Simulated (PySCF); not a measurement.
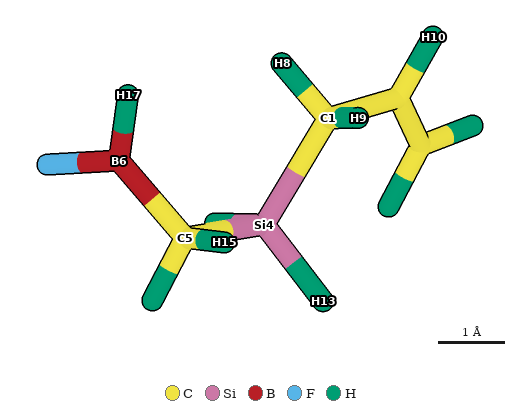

Figure 1. The structure as given in the input (stick view, seen at a tilt; atoms are numbered from 1 in the order of the input). Bond lengths as drawn: B–C 1.55 Å, B–F 1.32 Å, B–H 1.18 Å, C–C 1.32 to 1.49 Å, C–H 1.08 to 1.10 Å, C–Si 1.90 to 1.92 Å and H–Si 1.47 Å.

**Geometry relaxation of C4H10BFSi**

The run: geometry relaxation of C4H10BFSi, SMILES C=CC[SiH2]CBF. Method and program: B3LYP-D3(BJ)/def2-SVP geometry optimisation from the GFN2-xTB point and Hessian, gas phase (PySCF 2.14.0).

Input
```
{"job": {"xc": "B3LYP", "basis": "def2-SVP", "kind": "refine"}, "charge": 0, "multiplicity": 1}
C     -0.858363    -0.107828     0.648514
C     -1.718639    -1.323202     0.776098
C     -1.718529    -2.371880    -0.023080
Si     0.356276    -0.044453    -0.817317
C      1.226343     1.669438    -0.800149
B      2.030157     1.847479     0.512397
F      3.254738     1.350785     0.593394
H     -0.293866     0.003420     1.580274
H     -1.518303     0.765053     0.610753
H     -2.396913    -1.306094     1.622726
H     -1.065581    -2.438079    -0.876065
H     -2.374779    -3.209224     0.144685
H     -0.353595    -0.133111    -2.103517
H      1.356879    -1.114279    -0.722192
H      0.461938     2.430561    -0.936982
H      1.872564     1.681073    -1.675201
H      1.624312     2.358922     1.491631
```

The first line tells a small driver script what to run in PySCF; the rest is the geometry in Å.

Command:
```bash
OMP_NUM_THREADS=1 python <driver script> task.json out
```

The program's output
```
step      E/eV     max force
  0    -15576.31380   0.9908
  1    -15576.39716   0.1835
  2    -15576.40074   0.1105
  3    -15576.40164   0.0598
  4    -15576.40192   0.0426
  5    -15576.40219   0.0570
  6    -15576.40221   0.0200
  7    -15576.40220   0.0310
  8    -15576.40222   0.0212
  9    -15576.40220   0.0117
```

Trajectory as extended XYZ (Å, eV, eV/Å), 10 frames, from step=0 to step=9
```
17
Properties=species:S:1:pos:R:3:forces:R:3 step=0 energy=-15576.31380
C    -0.8584   -0.1078    0.6485    0.1550  -0.2660  -0.3610
C    -1.7186   -1.3232    0.7761    0.1150   0.5560   0.3080
C    -1.7185   -2.3719   -0.0231   -0.0940  -0.4120  -0.1970
Si    0.3563   -0.0445   -0.8173   -0.1890   0.8870   0.3990
C     1.2263    1.6694   -0.8001    0.0710  -0.4570   0.4490
B     2.0302    1.8475    0.5124   -0.0490  -0.2200  -0.7520
F     3.2547    1.3508    0.5934    0.4410  -0.1700   0.0340
H    -0.2939    0.0034    1.5803    0.2800   0.1690   0.2780
H    -1.5183    0.7651    0.6108   -0.0730   0.4260  -0.0630
H    -2.3969   -1.3061    1.6227   -0.3330  -0.0740   0.3500
H    -1.0656   -2.4381   -0.8761    0.4010  -0.0870  -0.5570
H    -2.3748   -3.2092    0.1447   -0.3610  -0.4670   0.0860
H    -0.3536   -0.1331   -2.1035   -0.2100  -0.1610  -0.3070
H     1.3569   -1.1143   -0.7222    0.2720  -0.3090   0.0170
H     0.4619    2.4306   -0.9370   -0.4500   0.2730   0.0350
H     1.8726    1.6811   -1.6752    0.3960  -0.0670  -0.4050
H     1.6243    2.3589    1.4916   -0.3710   0.3780   0.6860
17
Properties=species:S:1:pos:R:3:forces:R:3 step=1 energy=-15576.39716
C    -0.8427   -0.1080    0.6498    0.0700   0.0760  -0.0500
C    -1.7148   -1.3228    0.7808   -0.0140   0.1210   0.1100
C    -1.7167   -2.3922   -0.0115   -0.0110  -0.1480  -0.1080
Si    0.3248   -0.0049   -0.8448    0.0420   0.1020   0.1230
C     1.2641    1.6601   -0.8148   -0.0370  -0.0990   0.0090
B     2.0140    1.8483    0.5271    0.0130  -0.0370  -0.0580
F     3.2586    1.3944    0.6677    0.0050  -0.0130  -0.0280
H    -0.2337   -0.0064    1.5675    0.0500   0.0430   0.0190
H    -1.4818    0.7947    0.6485    0.0240   0.0580  -0.0170
H    -2.4093   -1.3067    1.6280   -0.0650  -0.0100   0.0710
H    -1.0537   -2.4817   -0.8732    0.0840  -0.0230  -0.1120
H    -2.3874   -3.2312    0.1710   -0.0810  -0.0970   0.0220
H    -0.4436   -0.1098   -2.1153   -0.0320   0.0160  -0.0590
H     1.3193   -1.1125   -0.8087    0.0230  -0.0460   0.0090
H     0.5087    2.4425   -0.9809   -0.0690   0.0610   0.0430
H     1.9528    1.6418   -1.6744    0.0540  -0.0410  -0.0400
H     1.5260    2.3531    1.5091   -0.0580   0.0380   0.0650
17
Properties=species:S:1:pos:R:3:forces:R:3 step=2 energy=-15576.40074
C    -0.8360   -0.0986    0.6447   -0.0300   0.0080   0.0240
C    -1.7314   -1.3037    0.7655   -0.0310  -0.0560   0.0090
C    -1.7065   -2.3987   -0.0025    0.0220   0.0330  -0.0090
Si    0.3392   -0.0101   -0.8386   -0.0760   0.0150  -0.0210
C     1.2430    1.6654   -0.8076    0.0200   0.0100   0.0020
B     2.0204    1.8289    0.5193    0.0080   0.0130   0.0360
F     3.2831    1.4108    0.6068   -0.0300   0.0230   0.0240
H    -0.2266   -0.0016    1.5648   -0.0050  -0.0030  -0.0070
H    -1.4530    0.8218    0.6359    0.0190  -0.0370  -0.0120
H    -2.4691   -1.2626    1.5817    0.0600  -0.0080  -0.0670
H    -1.0012   -2.5219   -0.8351   -0.0680   0.0190   0.0850
H    -2.3980   -3.2279    0.1747    0.0260   0.0220  -0.0140
H    -0.4235   -0.1205   -2.1174    0.0070  -0.0090   0.0080
H     1.3371   -1.1175   -0.7911    0.0140   0.0110   0.0030
H     0.4659    2.4393   -0.9243   -0.0080  -0.0230   0.0010
H     1.9101    1.6755   -1.6852    0.0220   0.0060  -0.0210
H     1.5311    2.2799    1.5345    0.0490  -0.0260  -0.0420
17
Properties=species:S:1:pos:R:3:forces:R:3 step=3 energy=-15576.40164
C    -0.8584   -0.0876    0.6335    0.0180  -0.0530   0.0210
C    -1.7133   -1.3193    0.7820    0.0030  -0.0060  -0.0270
C    -1.7128   -2.3956   -0.0106   -0.0110   0.0080   0.0310
Si    0.3348   -0.0070   -0.8347   -0.0250  -0.0060  -0.0260
C     1.2522    1.6611   -0.8032    0.0040   0.0180   0.0030
B     2.0318    1.8249    0.5229   -0.0040   0.0110   0.0150
F     3.2918    1.4022    0.6119    0.0030   0.0070   0.0130
H    -0.2664    0.0633    1.5574   -0.0100  -0.0140  -0.0100
H    -1.5064    0.8070    0.5826   -0.0330   0.0320   0.0030
H    -2.4020   -1.3123    1.6367   -0.0100   0.0070   0.0180
H    -1.0568   -2.4839   -0.8822    0.0080  -0.0020  -0.0130
H    -2.3760   -3.2434    0.1849    0.0160   0.0250  -0.0040
H    -0.4082   -0.1190   -2.1247    0.0020  -0.0090   0.0060
H     1.3262   -1.1193   -0.7661    0.0100   0.0050  -0.0020
H     0.4790    2.4392   -0.9198    0.0080  -0.0160  -0.0080
H     1.9205    1.6656   -1.6807    0.0000   0.0070  -0.0070
H     1.5486    2.2828    1.5360    0.0210  -0.0130  -0.0140
17
Properties=species:S:1:pos:R:3:forces:R:3 step=4 energy=-15576.40192
C    -0.8496   -0.1014    0.6486   -0.0050   0.0200  -0.0240
C    -1.7276   -1.3181    0.7743    0.0130   0.0170   0.0050
C    -1.7189   -2.3949   -0.0156   -0.0060  -0.0100  -0.0040
Si    0.3328   -0.0096   -0.8295    0.0340  -0.0080   0.0120
C     1.2537    1.6587   -0.8075   -0.0080  -0.0090   0.0040
B     2.0329    1.8419    0.5171    0.0360  -0.0180  -0.0140
F     3.2981    1.4334    0.6123   -0.0280   0.0060  -0.0150
H    -0.2482    0.0119    1.5705    0.0160   0.0080   0.0180
H    -1.4814    0.8074    0.6264    0.0010   0.0000   0.0030
H    -2.4367   -1.2996    1.6117   -0.0190   0.0020   0.0190
H    -1.0412   -2.4920   -0.8688    0.0200  -0.0050  -0.0270
H    -2.3965   -3.2333    0.1622   -0.0150  -0.0170   0.0070
H    -0.4198   -0.1294   -2.1123   -0.0030   0.0060  -0.0040
H     1.3353   -1.1125   -0.7689   -0.0070  -0.0150  -0.0030
H     0.4793    2.4329   -0.9343   -0.0050   0.0200   0.0000
H     1.9226    1.6572   -1.6849   -0.0040  -0.0050  -0.0030
H     1.5499    2.3060    1.5246   -0.0200   0.0080   0.0250
17
Properties=species:S:1:pos:R:3:forces:R:3 step=5 energy=-15576.40219
C    -0.8553   -0.0952    0.6411    0.0020   0.0000  -0.0070
C    -1.7283   -1.3149    0.7731    0.0010  -0.0030  -0.0010
C    -1.7148   -2.3966   -0.0110    0.0000   0.0030   0.0000
Si    0.3356   -0.0101   -0.8303    0.0010  -0.0020   0.0050
C     1.2504    1.6611   -0.8032   -0.0030  -0.0010  -0.0050
B     2.0386    1.8329    0.5175    0.0370  -0.0100   0.0130
F     3.3092    1.4362    0.5942   -0.0530   0.0210  -0.0010
H    -0.2592    0.0299    1.5654    0.0070   0.0030   0.0080
H    -1.4911    0.8102    0.6073   -0.0010   0.0050   0.0000
H    -2.4395   -1.2940    1.6095   -0.0040  -0.0010   0.0040
H    -1.0356   -2.4969   -0.8636    0.0040   0.0000  -0.0040
H    -2.3899   -3.2366    0.1715   -0.0060  -0.0060   0.0030
H    -0.4105   -0.1313   -2.1170   -0.0010   0.0040  -0.0030
H     1.3349   -1.1157   -0.7637    0.0010  -0.0030   0.0010
H     0.4720    2.4342   -0.9165    0.0020  -0.0010   0.0020
H     1.9120    1.6697   -1.6859    0.0000   0.0010  -0.0010
H     1.5562    2.2757    1.5375    0.0140  -0.0100  -0.0140
17
Properties=species:S:1:pos:R:3:forces:R:3 step=6 energy=-15576.40221
C    -0.8555   -0.0950    0.6412    0.0010   0.0020   0.0050
C    -1.7300   -1.3140    0.7714   -0.0050  -0.0060   0.0010
C    -1.7136   -2.3975   -0.0106    0.0020   0.0030   0.0000
Si    0.3368   -0.0104   -0.8288   -0.0070  -0.0010  -0.0040
C     1.2482    1.6624   -0.8026    0.0000   0.0060  -0.0010
B     2.0403    1.8322    0.5160   -0.0180   0.0020   0.0020
F     3.3087    1.4335    0.5889    0.0200   0.0000   0.0000
H    -0.2600    0.0297    1.5665   -0.0020  -0.0010  -0.0030
H    -1.4903    0.8114    0.6070    0.0010  -0.0020   0.0000
H    -2.4459   -1.2912    1.6044    0.0070   0.0000  -0.0070
H    -1.0300   -2.5004   -0.8600   -0.0070   0.0020   0.0090
H    -2.3906   -3.2367    0.1708    0.0030   0.0040  -0.0010
H    -0.4076   -0.1318   -2.1167    0.0000  -0.0010   0.0020
H     1.3361   -1.1162   -0.7600    0.0010   0.0030  -0.0010
H     0.4684    2.4349   -0.9119    0.0040  -0.0070   0.0000
H     1.9071    1.6737   -1.6875   -0.0010   0.0000   0.0010
H     1.5625    2.2739    1.5379    0.0010  -0.0020  -0.0040
17
Properties=species:S:1:pos:R:3:forces:R:3 step=7 energy=-15576.40220
C    -0.8549   -0.0965    0.6425   -0.0030   0.0040   0.0080
C    -1.7328   -1.3136    0.7702   -0.0030   0.0010   0.0030
C    -1.7172   -2.3967   -0.0122    0.0020  -0.0040  -0.0010
Si    0.3390   -0.0130   -0.8262   -0.0050  -0.0030  -0.0040
C     1.2479    1.6612   -0.8021    0.0070   0.0030   0.0010
B     2.0430    1.8342    0.5143    0.0180  -0.0010   0.0050
F     3.3185    1.4538    0.5796   -0.0290   0.0110   0.0000
H    -0.2602    0.0261    1.5687   -0.0040  -0.0020  -0.0070
H    -1.4876    0.8116    0.6082    0.0030  -0.0070   0.0010
H    -2.4506   -1.2895    1.6014    0.0070   0.0010  -0.0060
H    -1.0315   -2.5010   -0.8598   -0.0080   0.0010   0.0090
H    -2.3969   -3.2343    0.1673    0.0060   0.0060  -0.0020
H    -0.4035   -0.1367   -2.1150    0.0000  -0.0020   0.0030
H     1.3396   -1.1175   -0.7542    0.0000   0.0030  -0.0020
H     0.4651    2.4310   -0.9085    0.0030  -0.0040   0.0000
H     1.9042    1.6754   -1.6889   -0.0040   0.0010   0.0030
H     1.5625    2.2642    1.5406    0.0090  -0.0080  -0.0120
17
Properties=species:S:1:pos:R:3:forces:R:3 step=8 energy=-15576.40222
C    -0.8536   -0.0971    0.6428   -0.0010  -0.0010   0.0030
C    -1.7324   -1.3134    0.7707    0.0020   0.0030   0.0010
C    -1.7188   -2.3960   -0.0123   -0.0010  -0.0020   0.0000
Si    0.3392   -0.0139   -0.8270    0.0010   0.0000   0.0010
C     1.2490    1.6600   -0.8025    0.0030  -0.0040  -0.0010
B     2.0418    1.8353    0.5150    0.0120  -0.0020   0.0050
F     3.3191    1.4620    0.5813   -0.0200   0.0070   0.0000
H    -0.2580    0.0242    1.5684   -0.0020   0.0000  -0.0030
H    -1.4856    0.8114    0.6096    0.0020  -0.0020   0.0000
H    -2.4488   -1.2891    1.6027    0.0000   0.0000   0.0020
H    -1.0346   -2.4999   -0.8608   -0.0010  -0.0010   0.0000
H    -2.3989   -3.2329    0.1672    0.0020   0.0010   0.0000
H    -0.4046   -0.1380   -2.1149    0.0000   0.0010   0.0000
H     1.3403   -1.1181   -0.7566   -0.0020   0.0010   0.0000
H     0.4661    2.4291   -0.9105   -0.0030   0.0030   0.0000
H     1.9064    1.6741   -1.6883   -0.0010   0.0010   0.0000
H     1.5580    2.2609    1.5413    0.0070  -0.0050  -0.0100
17
Properties=species:S:1:pos:R:3:forces:R:3 step=9 energy=-15576.40220
C    -0.8553   -0.0970    0.6426    0.0010  -0.0010  -0.0010
C    -1.7342   -1.3132    0.7698    0.0010  -0.0010   0.0000
C    -1.7196   -2.3960   -0.0129    0.0000   0.0020   0.0010
Si    0.3403   -0.0146   -0.8250    0.0000  -0.0010   0.0010
C     1.2485    1.6601   -0.8015   -0.0030   0.0010  -0.0020
B     2.0451    1.8353    0.5136    0.0080  -0.0010   0.0010
F     3.3244    1.4688    0.5744   -0.0110   0.0040  -0.0010
H    -0.2617    0.0251    1.5691    0.0020   0.0010   0.0020
H    -1.4873    0.8112    0.6073   -0.0010   0.0020   0.0010
H    -2.4515   -1.2886    1.6009    0.0000   0.0000   0.0020
H    -1.0346   -2.5003   -0.8606    0.0010   0.0000  -0.0010
H    -2.3997   -3.2329    0.1659   -0.0010  -0.0020   0.0020
H    -0.4010   -0.1413   -2.1140    0.0000   0.0010   0.0000
H     1.3417   -1.1181   -0.7512    0.0000  -0.0010   0.0000
H     0.4637    2.4281   -0.9057    0.0010   0.0000   0.0000
H     1.9028    1.6769   -1.6894    0.0000   0.0000  -0.0010
H     1.5629    2.2552    1.5425    0.0020  -0.0020  -0.0020
```

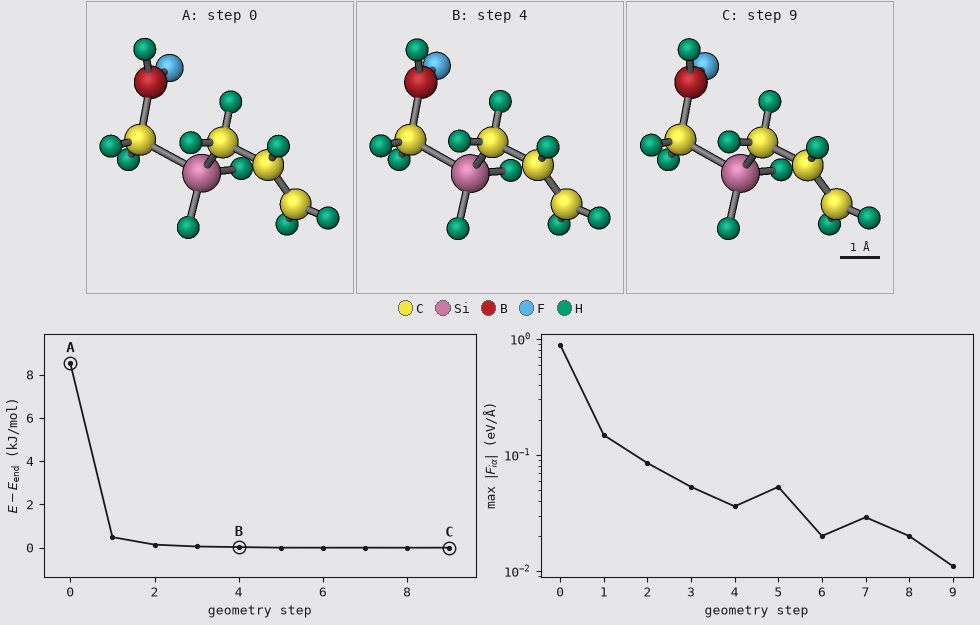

Figure 2. Frames of the relaxation (ball-and-stick view, seen at a tilt) above the curves, on which the letters mark them (steps are counted from 0).

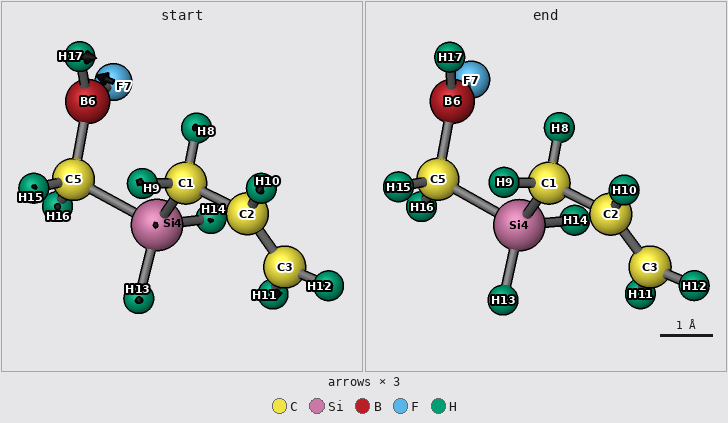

Figure 3. Before (left) and after (right) the relaxation, at one scale (ball-and-stick view, seen at a tilt). The black arrows give the displacements, magnified 3 times. The atom that moves furthest after the best rigid fit is F7 (0.14 Å). By element the largest moves are F 0.14 Å, H 0.13 Å, Si 0.03 Å, C 0.03 Å, B 0.02 Å. Distances before and after: B6–H17 1.177 → 1.211 Å, Si4–H13 1.472 → 1.492 Å, C3–H11 1.076 → 1.095 Å, C2–C3 1.319 → 1.336 Å. Among the angles that change: C5–Si4–H13 106.2° → 108.8°. Over 9 geometry steps the energy falls by 8.53 kJ/mol. Largest force component: 0.89 eV/Å at the start, 0.011 eV/Å at the end. (Atoms are counted from 1 in the order of the input.)

Results in brief

| quantity | value |
| --- | --- |
| outcome | converged |
| total energy | −572.422228 hartree |
| hardware | 1 CPU thread, shared host |
| wall time | 2.4 min |
| peak memory | 0.63 GiB |

Hardware used: one thread of Arm Neoverse V1. The machine was shared with other jobs.
